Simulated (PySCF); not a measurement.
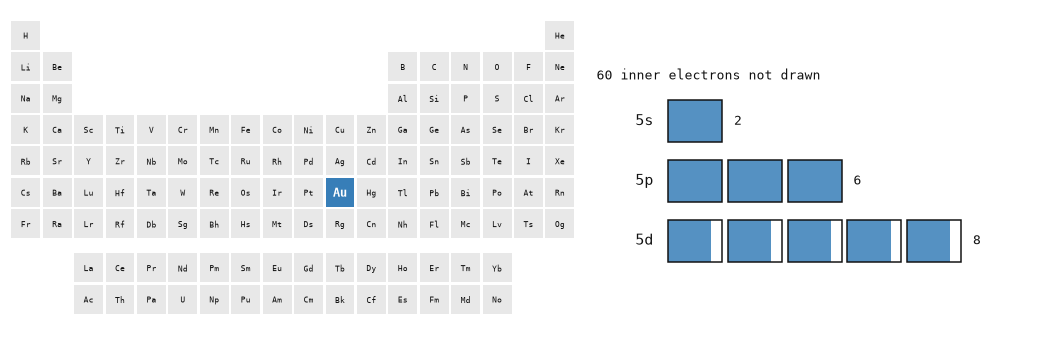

Fig. 1: Left, the place of gold in the periodic table; right, the outer shells of the nominal configuration: a box for each of the 2l + 1 orbitals, shaded by the share of the shell that is filled, with the electron count at the right.

## Run report: Au³⁺, atomic calculation

- system: Au³⁺, configuration 1s2 2s2 2p6 3s2 3p6 3d10 4s2 4p6 4d10 4f14 5s2 5p6 5d8, multiplicity 3.
- method: unrestricted BLYP, def2-QZVPPD with ECP60, scalar-relativistic core potential (PySCF)

## The input
```python
from pyscf import gto, scf, dft, mp, cc
mol = gto.M(atom="Au 0 0 0", charge=3, spin=2, symmetry="D2h",
            basis="def2-QZVPPD",
            ecp="def2-QZVPPD")
mf = dft.UKS(mol, xc="BLYP")
mf.irrep_nelec = {'Ag': (3, 1), 'B1g': (1, 1), 'B2g': (1, 1), 'B3g': (1, 1), 'B1u': (1, 1), 'B2u': (1, 1), 'B3u': (1, 1)}
mf.kernel()
```

The script is an equivalent of what the driver set up; the driver started from orbitals of its own, so the log can be shorter than this script's would be, and it computed the properties (radii, ⟨L²⟩, response) afterwards. It held the occupations shell by shell, which the script's counts by irreducible representation don't always enforce.

Hardware: 1 CPU thread, shared host.

## Output (extracts)
```
damping factor = 0
level_shift factor = 0
DIIS = <class 'pyscf.scf.diis.CDIIS'>
diis_start_cycle = 1
diis_space = 10
diis_damp = 0
SCF conv_tol = 1e-09
SCF conv_tol_grad = None
number electrons alpha = 9  beta = 7
XC functionals = BLYP
    A. D. Becke.,  Phys. Rev. A 38, 3098 (1988)
    C. Lee, W. Yang, and R. G. Parr.,  Phys. Rev. B 37, 785 (1988)
    B. Miehlich, A. Savin, H. Stoll, and H. Preuss.,  Chem. Phys. Lett. 157, 200 (1989)
cycle= 1 E= -133.372461847192  delta_E= -0.00971  |g|= 0.0205  |ddm|= 0.297
cycle= 2 E= -133.372545368523  delta_E= -8.35e-05  |g|= 0.0162  |ddm|= 0.0164
cycle= 3 E= -133.372613726159  delta_E= -6.84e-05  |g|= 0.000628  |ddm|= 0.00735
cycle= 4 E= -133.372613855812  delta_E= -1.3e-07  |g|= 3.39e-05  |ddm|= 0.000301
cycle= 5 E= -133.372613856164  delta_E= -3.52e-10  |g|= 4.95e-07  |ddm|= 1.57e-05
converged SCF energy = -133.372613856164  <S^2> = 2.0005781  2S+1 = 3.0003854
```

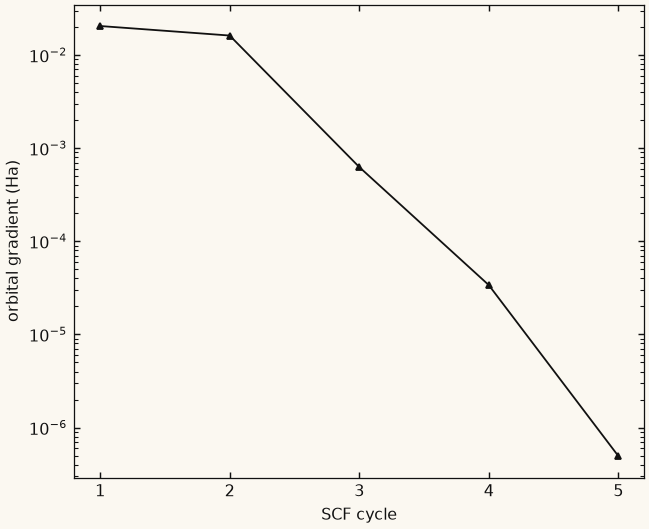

Fig. 2: Convergence: orbital gradient against the SCF cycle. The residual falls at every step. It goes from 0.021 to 5.0×10⁻⁷ in 5 steps.

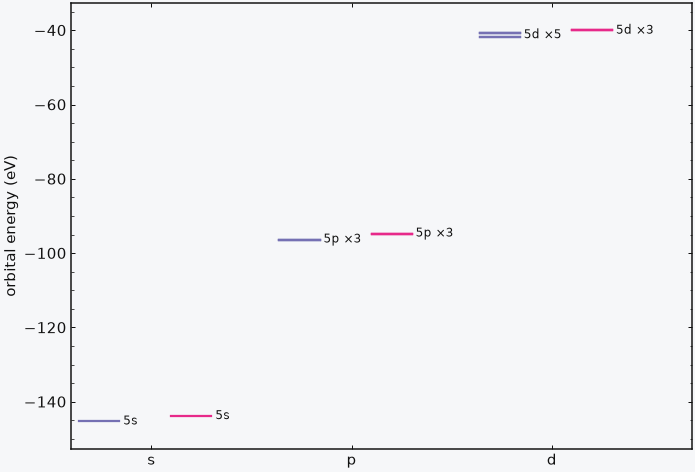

Fig. 3: Orbital energies of the mean field, from the top down to −145.3 eV, by angular momentum, α spin at the left of each column and β at the right; ×n counts the orbitals under one label. The highest filled orbital is 5d β at −40.0 eV, the lowest empty one d β at −39.1 eV.

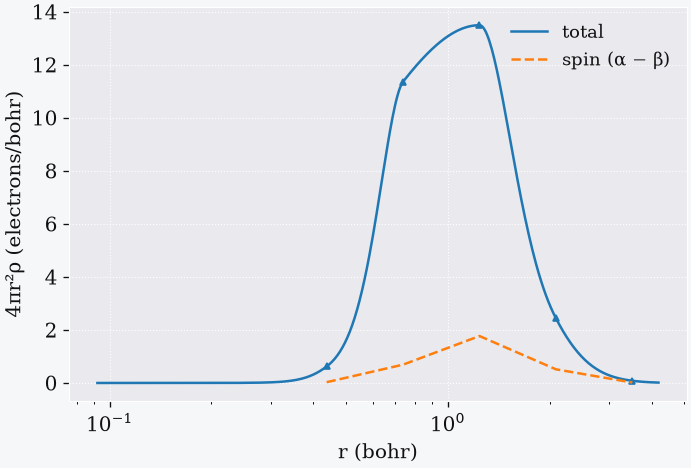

Fig. 4: Spherically averaged radial density 4πr²ρ of the mean field (valence electrons alone, under a core potential) and its spin part; markers are the stored points, which are sparse, and the line is a monotone interpolation between them. The largest stored value is 13.5 electrons/bohr at r = 1.2 bohr. Root-mean-square radii of the shells: 5s 0.990, 5p 1.14, 5d 1.55 bohr.

## Results in brief

```
                                                quantity                    value
                                                 outcome                converged
total energy (valence electrons, under a core potential)      −133.372614 hartree
                                                    ⟨S²⟩                    2.001
                                                    ⟨L²⟩                    12.01
                                          SCF iterations                        5
                                                CPU time  1.1 s (integrals apart)
```
